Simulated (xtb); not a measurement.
**C$_{3}$H$_{7}$NO$_{2}$Si: energy and gradient calculation**

The run: energy and gradient calculation of C$_{3}$H$_{7}$NO$_{2}$Si. Method and program: GFN1-xTB (xtb 6.7.1).

The geometry comes from this level: GFN2-xTB.

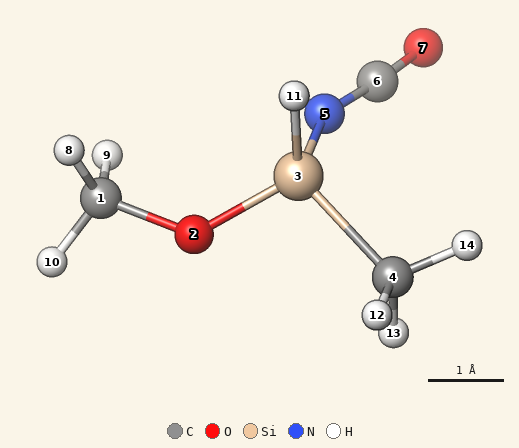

Figure 1. The input geometry (ball-and-stick view, seen at a tilt; atoms are numbered from 1 in the order of the input). Bond lengths as drawn: C–H 1.08 to 1.09 Å, C–N 1.19 Å, C–O 1.16 to 1.40 Å, C–Si 1.89 Å, H–Si 1.46 Å, N–Si 1.74 Å and O–Si 1.61 Å.

Key numbers

| quantity | value |
| --- | --- |
| outcome | converged |
| electrons treated | 40 |
| total energy | −24.693690 hartree |
| dispersion energy | −0.005131 hartree |
| basis functions | 48 |
| largest force | 0.927 eV/Å |
| HOMO | −11.91 eV |
| LUMO | −5.90 eV |
| dipole moment | 2.90 D |
| hardware | 1 thread of Intel Xeon (Granite Rapids), 64 GiB of memory available, shared host |
| peak memory | 0.07 GiB |

Input file (struc.xyz)
```
14

C     -1.67402     1.65243    -0.16318
O     -1.03551     0.48574    -0.59849
Si    -0.14018    -0.56674     0.23660
C      0.55245    -1.73961    -1.06872
N      1.12621     0.30700     1.04041
C      2.22138     0.45492     1.47308
O      3.26195     0.68535     1.92239
H     -2.51898     1.40747     0.48404
H     -0.98144     2.29016     0.38921
H     -2.03584     2.18421    -1.04364
H     -0.86949    -1.20527     1.33314
H     -0.23817    -2.29637    -1.55980
H      1.10508    -1.20394    -1.83477
H      1.22658    -2.45534    -0.61028
```

Run as:
```bash
xtb struc.xyz --grad --gfn 1 > xtb.out 2> xtb.err
```

Output
```
* xtb version 6.7.1
   ID    Z sym.   atoms
    1    6 C      1, 4, 6
    2    8 O      2, 7
    3   14 Si     3
    4    7 N      5
    5    1 H      8-14

           -------------------------------------------------
          |                Calculation Setup                |
           -------------------------------------------------

          program call               : xtb struc.xyz --grad --gfn 1
          coordinate file            : struc.xyz
          omp threads                :                     1

           -------------------------------------------------
          |                 G F N 1 - x T B                 |
           -------------------------------------------------

      * Hamiltonian:
        H0-scaling (s, p, d)           1.850000    2.250000    2.000000
        zeta-weighting                 0.000000
      * Dispersion:
        s8                             2.400000
        a1                             0.630000
        a2                             5.000000
        s9                             0.000000
      * Repulsion:
        kExp                           1.500000
        rExp                           1.000000
      * Coulomb:
        alpha                          2.000000
        third order                    atomic
        anisotropic                    false
      * Halogen bond correction:
        rad-scale                      1.300000
        damping                        0.440000

          ...................................................
          :                      SETUP                      :
          :.................................................:
          :  # basis functions                  48          :
          :  # atomic orbitals                  47          :
          :  # shells                           29          :
          :  # electrons                        40          :
          :  # halogen bonds                     0          :
          :  max. iterations                   250          :
          :  Hamiltonian                  GFN1-xTB          :
          :  restarted?                      false          :
          :  GBSA solvation                  false          :
          :  PC potential                    false          :
          :  electronic temp.          300.0000000     K    :
          :  accuracy                    1.0000000          :
          :  -> integral cutoff          0.2500000E+02      :
          :  -> integral neglect         0.1000000E-07      :
          :  -> SCF convergence          0.1000000E-05 Eh   :
          :  -> wf. convergence          0.2000000E-04 e    :
          :  Broyden damping             0.4000000          :
          :  net charge                          0          :
          :  unpaired electrons                  0          :
          ...................................................

 iter      E             dE          RMSdq      gap      omega  full diag
   1    -24.8749703 -0.248750E+02  0.820E+00    6.60       0.0  T
   2    -24.9739876 -0.990172E-01  0.487E+00    5.99       1.0  T
   3    -24.9653984  0.858915E-02  0.182E+00    6.35       1.0  T
   4    -24.9831964 -0.177980E-01  0.276E-01    5.87       1.0  T
   5    -24.9842014 -0.100503E-02  0.102E-01    6.00       1.0  T
   6    -24.9844108 -0.209424E-03  0.238E-02    6.00       1.1  T
   7    -24.9844136 -0.273791E-05  0.629E-03    6.01       4.3  T
   8    -24.9844138 -0.182677E-06  0.214E-03    6.01      12.5  T
   9    -24.9844138 -0.169638E-07  0.625E-04    6.01      42.7  T
  10    -24.9844138 -0.494574E-08  0.127E-04    6.01     209.7  T
  11    -24.9844138 -0.634373E-10  0.152E-05    6.01    1762.8  T

   *** convergence criteria satisfied after 11 iterations ***

         #    Occupation            Energy/Eh            Energy/eV
      -------------------------------------------------------------
         1        2.0000           -0.8198029             -22.3080
       ...           ...                  ...                  ...
        14        2.0000           -0.5105185             -13.8919
        15        2.0000           -0.5035603             -13.7026
        16        2.0000           -0.4884920             -13.2925
        17        2.0000           -0.4855731             -13.2131
        18        2.0000           -0.4732629             -12.8781
        19        2.0000           -0.4625177             -12.5857
        20        2.0000           -0.4377825             -11.9127 (HOMO)
        21                         -0.2169981              -5.9048 (LUMO)
        22                         -0.2142285              -5.8295
        23                         -0.1597921              -4.3482
        24                         -0.1356120              -3.6902
        25                         -0.1217919              -3.3141
       ...                                ...                  ...
        47                          1.5743797              42.8411
      -------------------------------------------------------------
                  HL-Gap            0.2207844 Eh            6.0078 eV
             Fermi-level           -0.3273903 Eh           -8.9087 eV

 SCC (total)                   0 d,  0 h,  0 min,  0.018 sec
 SCC setup                      ...        0 min,  0.000 sec (  0.648%)
 Dispersion                     ...        0 min,  0.000 sec (  0.399%)
 classical contributions        ...        0 min,  0.000 sec (  0.176%)
 integral evaluation            ...        0 min,  0.004 sec ( 24.215%)
 iterations                     ...        0 min,  0.005 sec ( 27.723%)
 molecular gradient             ...        0 min,  0.008 sec ( 45.463%)
 printout                       ...        0 min,  0.000 sec (  1.298%)

         :::::::::::::::::::::::::::::::::::::::::::::::::::::
         ::                     SUMMARY                     ::
         :::::::::::::::::::::::::::::::::::::::::::::::::::::
         :: total energy             -24.693689574564 Eh    ::
         :: gradient norm              0.034902783223 Eh/a0 ::
         :: HOMO-LUMO gap              6.007848162286 eV    ::
         ::.................................................::
         :: SCC energy               -24.984413778928 Eh    ::
         :: -> electrostatic           0.083636199459 Eh    ::
         :: repulsion energy           0.295855046412 Eh    ::
         :: dispersion energy         -0.005130842048 Eh    ::
         :: halogen bond corr.         0.000000000000 Eh    ::
         :: add. restraining           0.000000000000 Eh    ::
         :: total charge              -0.000000000000 e     ::
         :::::::::::::::::::::::::::::::::::::::::::::::::::::

           -------------------------------------------------
          |                Property Printout                |
           -------------------------------------------------

    * Orbital Energies and Occupations

         #    Occupation            Energy/Eh            Energy/eV
      -------------------------------------------------------------
         1        2.0000           -0.8198029             -22.3080
       ...           ...                  ...                  ...
         8        2.0000           -0.6166127             -16.7789
         9        2.0000           -0.6067685             -16.5110
        10        2.0000           -0.5946860             -16.1822
        11        2.0000           -0.5860825             -15.9481
        12        2.0000           -0.5685522             -15.4711
        13        2.0000           -0.5176428             -14.0858
        14        2.0000           -0.5105185             -13.8919
        15        2.0000           -0.5035603             -13.7026
        16        2.0000           -0.4884920             -13.2925
        17        2.0000           -0.4855731             -13.2131
        18        2.0000           -0.4732629             -12.8781
        19        2.0000           -0.4625177             -12.5857
        20        2.0000           -0.4377825             -11.9127 (HOMO)
        21                         -0.2169981              -5.9048 (LUMO)
        22                         -0.2142285              -5.8295
        23                         -0.1597921              -4.3482
        24                         -0.1356120              -3.6902
        25                         -0.1217919              -3.3141
        26                         -0.1103025              -3.0015
        27                         -0.0805267              -2.1912
        28                         -0.0775757              -2.1109
        29                         -0.0574085              -1.5622
        30                         -0.0434934              -1.1835
        31                         -0.0400800              -1.0906
       ...                                ...                  ...
        47                          1.5743797              42.8411
      -------------------------------------------------------------
                  HL-Gap            0.2207844 Eh            6.0078 eV
             Fermi-level           -0.3273903 Eh           -8.9087 eV

  Mulliken/CM5 charges         n(s)   n(p)   n(d)
     1C     0.18221  0.06688   0.964  2.854  0.000
     2O    -0.40075 -0.46468   1.633  4.768  0.000
     3Si    0.44943  0.33896   1.077  1.540  0.934
     4C    -0.17472 -0.28374   0.993  3.181  0.000
     5N    -0.35541 -0.51573   1.467  3.889  0.000
     6C     0.55965  0.71355   0.945  2.495  0.000
     7O    -0.43436 -0.47316   1.721  4.714  0.000
     8H     0.02472  0.08501   0.975  0.000  0.000
     9H     0.02948  0.09161   0.971  0.000  0.000
    10H     0.02573  0.08610   0.974  0.000  0.000
    11H    -0.05420  0.03808   1.054  0.000  0.000
    12H     0.05016  0.10622   0.950  0.000  0.000
    13H     0.05623  0.11285   0.944  0.000  0.000
    14H     0.04183  0.09806   0.958  0.000  0.000

Wiberg/Mayer (AO) data.
largest (>0.10) Wiberg bond orders for each atom

 ---------------------------------------------------------------------------
     #   Z sym  total        # sym  WBO       # sym  WBO       # sym  WBO
 ---------------------------------------------------------------------------
     1   6 C    3.905 --     8 H    0.986    10 H    0.986     9 H    0.985
                             2 O    0.911
     2   8 O    2.355 --     3 Si   1.360     1 C    0.911
     3  14 Si   4.724 --     2 O    1.360     5 N    1.062     4 C    1.051
                            11 H    0.933
     4   6 C    3.960 --     3 Si   1.051    14 H    0.949    12 H    0.944
                            13 H    0.939
     5   7 N    3.388 --     6 C    1.980     3 Si   1.062     7 O    0.304
     6   6 C    3.906 --     5 N    1.980     7 O    1.818
     7   8 O    2.187 --     6 C    1.818     5 N    0.304
     8   1 H    1.009 --     1 C    0.986
     9   1 H    1.008 --     1 C    0.985
    10   1 H    1.016 --     1 C    0.986
    11   1 H    0.993 --     3 Si   0.933
    12   1 H    0.998 --     4 C    0.944
    13   1 H    0.998 --     4 C    0.939
    14   1 H    1.000 --     4 C    0.949
 ---------------------------------------------------------------------------

Topologies differ in total number of bonds
Writing topology from bond orders to xtbtopo.mol

 dipole moment from electron density (au)
     X       Y       Z
  -1.0827  -0.0890  -0.3430  total (Debye):    2.896

           -------------------------------------------------
          | TOTAL ENERGY              -24.693689574564 Eh   |
          | GRADIENT NORM               0.034902783223 Eh/α |
          | HOMO-LUMO GAP               6.007848162286 eV   |
           -------------------------------------------------

------------------------------------------------------------------------
------------------------------------------------------------------------
 total:
 *  cpu-time:     0 d,  0 h,  0 min,  0.028 sec
 * ratio c/w:     0.999 speedup
 SCF:
 *  cpu-time:     0 d,  0 h,  0 min,  0.018 sec
 * ratio c/w:     0.999 speedup
```

Standard error
```
normal termination of xtb
```
